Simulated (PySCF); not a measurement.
# CCSDTQ/STO-3G run of SbH3 (SMILES [SbH3])

Aim: the energy change on altering one bond length of SbH3 at CCSDTQ/STO-3G, from 2 runs. 

The calculation is run with PySCF 2.14.0.

12 further runs of the same task are left out: 1 that didn't finish, 11 set aside as unsound or not needed.

### Step 1. The structure to begin with

The species is SbH3 (4 atoms), meant as a singlet with charge 0. As SMILES, `[SbH3]`. The coordinates come from a PBE0-D4/def2-TZVP relaxation.

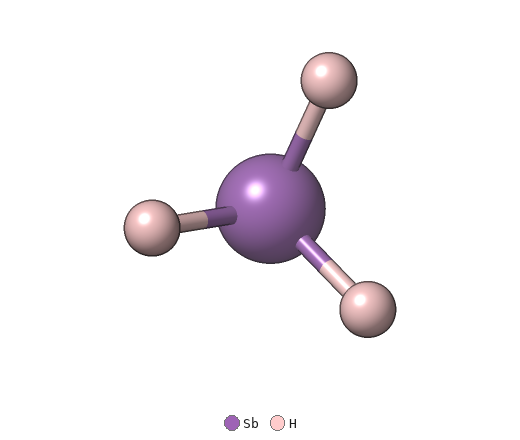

The structure, seen from a chosen angle (antimony purple, hydrogen pink).

### Step 2. A single-point energy at CCSDTQ/STO-3G

Input file calc.py:

```python
from pyscf import gto, scf, cc

molecule = gto.M(
    atom=[
    ('Sb', (0.456300, -0.309800, -0.464500)),
    ('H', (0.843900, 0.072200, 1.153900)),
    ('H', (-1.039100, -0.984400, 0.008900)),
    ('H', (-0.261000, 1.221900, -0.698300)),
],
    verbose=4,
    basis='sto-3g',
    max_memory=1860,
)

hf = scf.RHF(molecule)
hf.conv_tol = 1e-10
hf.kernel()
if not hf.converged:
    hf = hf.newton().run(hf.mo_coeff, hf.mo_occ)

mycc = cc.CCSDTQ(hf, frozen=18)
mycc.kernel()
e_tot = mycc.e_tot
print('E(%s) = %.9f' % ('CCSDTQ', e_tot))
```

Command:

```
OMP_NUM_THREADS=1 python calc.py
```

The log of the run:

```text
PySCF version 2.14.0

[INPUT] num. atoms = 4
[INPUT] num. electrons = 54
[INPUT] charge = 0
[INPUT] spin (= nelec alpha-beta = 2S) = 0
[INPUT] symmetry False subgroup None
[INPUT] Mole.unit = angstrom
[INPUT] Symbol           X                Y                Z      unit          X                Y                Z       unit  Magmom
[INPUT]  1 Sb     0.456300000000  -0.309800000000  -0.464500000000 AA    0.862282030639  -0.585437153390  -0.877777784860 Bohr   0.0
[INPUT]  2 H      0.843900000000   0.072200000000   1.153900000000 AA    1.594739876520   0.136438226194   2.180554975136 Bohr   0.0
[INPUT]  3 H     -1.039100000000  -0.984400000000   0.008900000000 AA   -1.963614416036  -1.860246397022   0.016818562509 Bohr   0.0
[INPUT]  4 H     -0.261000000000   1.221900000000  -0.698300000000 AA   -0.493218518511   2.309056351606  -1.319595752784 Bohr   0.0

nuclear repulsion = 48.0679193862251
number of shells = 14
number of NR pGTOs = 90
number of NR cGTOs = 30
basis = sto-3g
ecp = {}

******** <class 'pyscf.scf.hf.RHF'> ********
method = RHF
initial guess = minao
damping factor = 0
level_shift factor = 0
DIIS = <class 'pyscf.scf.diis.CDIIS'>
diis_start_cycle = 1
diis_space = 8
diis_damp = 0
SCF conv_tol = 1e-10
SCF conv_tol_grad = None
SCF max_cycles = 50
direct_scf = True
direct_scf_tol = 1e-13
Set gradient conv threshold to 1e-05
Initial guess from minao.
init E= -6234.17463094774
  HOMO = -0.51491716296553  LUMO = -0.0454684094016534  gap/eV = 12.77435
cycle= 1 E= -6253.01971703181  delta_E= -18.8  |g|= 0.342  |ddm|= 2.11
  HOMO = -0.199476379741278  LUMO = 0.353029137827566  gap/eV = 15.03444
cycle= 2 E= -6253.07795260008  delta_E= -0.0582  |g|= 0.0208  |ddm|= 0.713
  HOMO = -0.251705108115648  LUMO = 0.342338634096436  gap/eV = 16.16475
cycle= 3 E= -6253.07821604746  delta_E= -0.000263  |g|= 0.00465  |ddm|= 0.0609
  HOMO = -0.251561844248898  LUMO = 0.342446905771419  gap/eV = 16.16380
cycle= 4 E= -6253.0782322933  delta_E= -1.62e-05  |g|= 0.000344  |ddm|= 0.0197
  HOMO = -0.251560054208176  LUMO = 0.342506426669435  gap/eV = 16.16537
cycle= 5 E= -6253.0782323909  delta_E= -9.76e-08  |g|= 3.17e-05  |ddm|= 0.00146
  HOMO = -0.25156613737221  LUMO = 0.342508323668931  gap/eV = 16.16559
cycle= 6 E= -6253.07823239162  delta_E= -7.2e-10  |g|= 7.48e-07  |ddm|= 0.000109
  HOMO = -0.251566273467401  LUMO = 0.342508336477183  gap/eV = 16.16559
cycle= 7 E= -6253.07823239163  delta_E= -1.82e-12  |g|= 5.55e-08  |ddm|= 1.1e-06
  HOMO = -0.251566270699126  LUMO = 0.342508340516488  gap/eV = 16.16559
Extra cycle  E= -6253.07823239162  delta_E= 2.73e-12  |g|= 1.24e-08  |ddm|= 8.69e-08
converged SCF energy = -6253.07823239162

******** <class 'pyscf.cc.rccsdtq.RCCSDTQ'> ********
RCCSDTQ nocc = 9, nmo = 12
Allocating only the i<=j<=k<=l part of the T4 amplitude in memory
frozen orbitals 18
max_cycle = 50
conv_tol = 1e-07
conv_tol_normt = 1e-06
diis with the T4 amplitude
diis_space = 6
diis_start_cycle = 0
diis_start_energy_diff = 1e+09
einsum_backend: numpy
_make_eris_incore_RCCSDTQ
blksize  4
Approximate memory usage estimate
    T4 memory                 313 KB
    R4 memory                 313 KB
    Symmetrized T4 memory    52.2 KB
    ERIs memory               162 KB
    T1-ERIs memory            162 KB
    Intermediates memory      103 KB
    Block workspace           324 KB
    T4 einsum buffer          324 KB
Init t2, MP2 energy = -6253.116937310618  E_corr(MP2) -0.038704918994
Init E_corr(RCCSDTQ) = -0.0387049189938176
cycle =  1  E_corr(RCCSDTQ) = -0.051776425030  dE = -1.307150603575e-02  norm(d tamps) = 5.51907826e-02
cycle =  2  E_corr(RCCSDTQ) = -0.056632501457  dE = -4.856076427033e-03  norm(d tamps) = 2.19642282e-02
cycle =  3  E_corr(RCCSDTQ) = -0.059800398536  dE = -3.167897078903e-03  norm(d tamps) = 9.38010609e-03
cycle =  4  E_corr(RCCSDTQ) = -0.059838110735  dE = -3.771219924227e-05  norm(d tamps) = 1.31997043e-03
cycle =  5  E_corr(RCCSDTQ) = -0.059837115942  dE =  9.947925820181e-07  norm(d tamps) = 1.71660754e-04
cycle =  6  E_corr(RCCSDTQ) = -0.059835869996  dE =  1.245945844872e-06  norm(d tamps) = 3.29199050e-05
cycle =  7  E_corr(RCCSDTQ) = -0.059835944274  dE = -7.427750658290e-08  norm(d tamps) = 9.73052634e-06
cycle =  8  E_corr(RCCSDTQ) = -0.059836047057  dE = -1.027832500847e-07  norm(d tamps) = 2.15239947e-06
cycle =  9  E_corr(RCCSDTQ) = -0.059836046086  dE =  9.712489146274e-10  norm(d tamps) = 8.53952857e-07
RCCSDTQ converged
E(RCCSDTQ) = -6253.13806843771   E_corr = -0.05983604608583009
E_corr(same-spin) = -9.65957231570901e-05
E_corr(oppo-spin) = -0.059739450362673
E(CCSDTQ) = -6253.138068438
```

Wall time 4.2 s (1 thread of Arm Neoverse V2, shared host); peak memory 0.12 GiB.

### Step 3. The distorted shape

Input file input.py:

```python
from pyscf import gto, cc

mol = gto.Mole()
mol.atom = [
    ('Sb', (1.747449, -3.066879, -0.043657)),
    ('H', (2.135049, -2.684879, 1.574743)),
    ('H', (0.252049, -3.741479, 0.429743)),
    ('H', (-0.261000, 1.221900, -0.698300)),
]
mol.basis = 'sto-3g'
mol.charge = 0
mol.max_memory = 1860
mol.verbose = 3
mol.build()

mf = mol.RHF()
mf.conv_tol = 1e-10
mf.kernel()
if not mf.converged:
    mf = mf.newton().run(mf.mo_coeff, mf.mo_occ)

mycc = cc.CCSDTQ(mf, frozen=18)
mycc.kernel()
e_final = mycc.e_tot
print('E = %.10f Eh' % e_final)
```

Command:

```
OMP_NUM_THREADS=1 python input.py
```

The log of the run:

```text
converged SCF energy = -6252.72801141206
_make_eris_incore_RCCSDTQ
RCCSDTQ converged
E(RCCSDTQ) = -6252.998763391614   E_corr = -0.2707519795577094
E_corr(same-spin) = 0.000543353477121659
E_corr(oppo-spin) = -0.271295333034831
E = -6252.9987633916 Eh
```

Run time: 7.5 s. Hardware: 1 thread of Arm Neoverse V2, shared host; peak memory 0.13 GiB.

### Step 4. What came out

Level: CCSDTQ/STO-3G, 18 core orbitals frozen.

| quantity | value |
| --- | --- |
| first shape: total energy | -6253.13807 Eh |
| first shape: dipole moment (Hartree–Fock density) | 0.66 D |
| first shape: HOMO energy (Hartree–Fock orbitals) | -6.85 eV |
| first shape: LUMO energy (Hartree–Fock orbitals) | 9.32 eV |
| first shape: HOMO–LUMO gap (Hartree–Fock orbitals) | 16.17 eV |
| first shape: correlation energy (18 core orbitals frozen) | -59.8 mEh |
| first shape: T1 diagnostic | 0.005 |
| distorted shape: total energy | -6252.99876 Eh |
| distorted shape: dipole moment (Hartree–Fock density) | 2.16 D |
| distorted shape: HOMO energy (Hartree–Fock orbitals) | -3.00 eV |
| distorted shape: LUMO energy (Hartree–Fock orbitals) | 0.23 eV |
| distorted shape: HOMO–LUMO gap (Hartree–Fock orbitals) | 3.23 eV |
| distorted shape: correlation energy (18 core orbitals frozen) | -270.8 mEh |
| distorted shape: T1 diagnostic | 0.023 |
| energy change with the Sb1–H4 bond stretched from 1.707 to 4.781 Å | 3.791 eV |

With the Sb1–H4 bond stretched from 1.707 to 4.781 Å the energy rises by 3.79 eV (366 kJ/mol). The first shape isn't relaxed at this level, so the change isn't measured from a minimum. The minimal basis adds a large error of its own. Relativity is left out (first shape) although the molecule holds a heavy atom. Mulliken charges (distorted shape) of the mean-field density run from -0.14 on H2 to +0.36 on Sb1. Relativity is left out (distorted shape) although the molecule holds a heavy atom.
